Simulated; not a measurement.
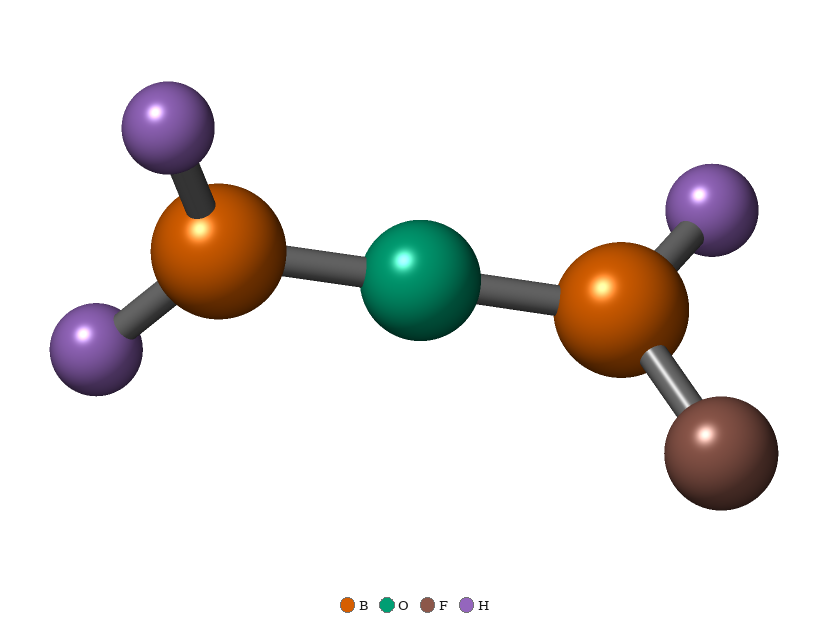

Figure made from data computed with an electronic-structure code.

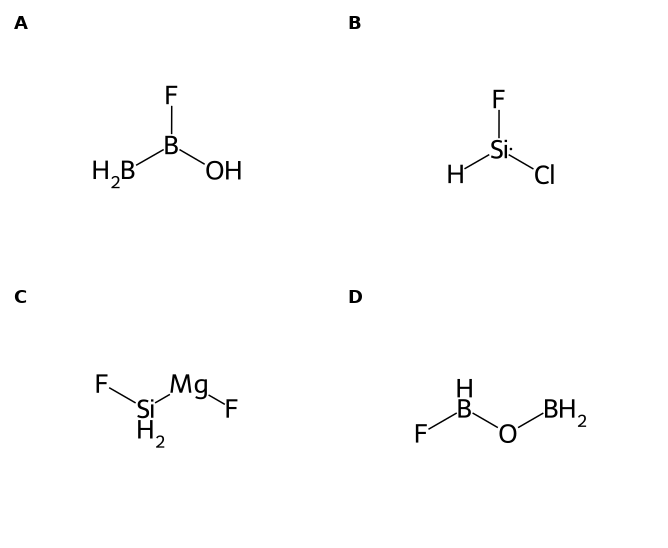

Which structural formula matches the 3D model?

D, `BOBF`.

Cost: 4 timed runs behind this (inputs of 4 to 7 atoms) took 12 to 20 s of wall time each, on 2 threads of AMD EPYC 9R45 or Arm Neoverse V2. The hosts were shared, and the program was a development build.
